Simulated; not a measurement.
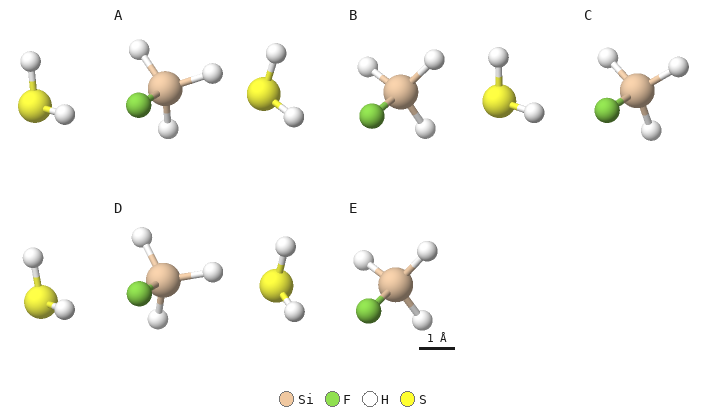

5 geometries from one relaxation of SiH₅SF, in shuffled order. Style: ball-and-stick. Shown at a tilt.

The run was meant to prepare an end point of a later path (reaction) calculation, from a guessed geometry; whether the relaxed structure still is that end point isn't judged here.

Method: RKS PBE0-D4/def2-SVP. Settings: no spin polarisation; force threshold 0.03 eV/Å; at most 50 steps.

Put them in the order of the run, from the start to the converged end.

E, B, C, A, D. They are steps 0, 3, 11, 14, 19, at +17.2 kJ/mol, +5.16 kJ/mol, +3.62 kJ/mol, +1.76 kJ/mol relative to the last. The largest move after the best rigid fit is that of an H atom, 0.92 Å. Largest moves by element: H 0.92 Å, F 0.60 Å, S 0.49 Å, Si 0.19 Å. Some distances before and after: F–Si 1.657 → 1.634 Å, H–Si 1.481 → 1.487 Å. Among the angles between lasting bonds that change: F–Si–H 112.2° → 108.9°. The energy falls by 17.2 kJ/mol in 17 accepted moves (19 points after the start). Largest force component: 0.64 eV/Å at the start, 0.0022 eV/Å at the end. The line search rejected the trial steps at points 7, 8 of the run, counted from 0. The forces were under the threshold at step 9 (counted from 0), but the run went on from there. The run took 10 s on 2 threads of AMD EPYC 9R45 96-Core Processor (Zen 5) (shared host), peak memory 0.16 GiB.
